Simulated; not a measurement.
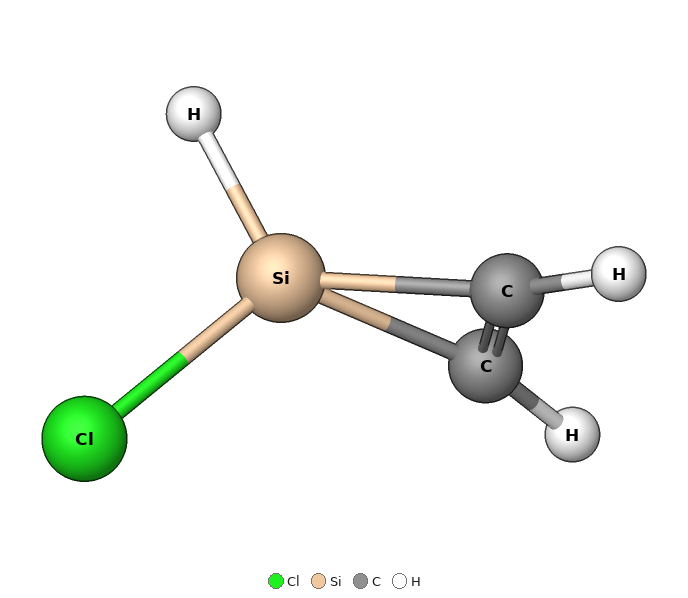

Harmonic vibrations computed with RKS PBE0-D4/def2-TZVP at a stationary point of the same level.

### How many imaginary frequencies does it have?

A minimum: no imaginary frequency, and the lowest mode lies at 227 cm⁻¹.

### How many vibrational modes are there, and where do they lie?

15 modes: 227, 241, 520, 614, 678, 746, 825, 850, 939, 1000, 1156, 1527, 2279, 3195, 3216 cm⁻¹.

Time and hardware: the PBE0-D4/def2-TZVP vibrational analysis behind this (7 atoms in its input) took 92 s of wall time on 2 threads of Arm Neoverse V1. The host was shared, so the time is rough. The program was a development build.
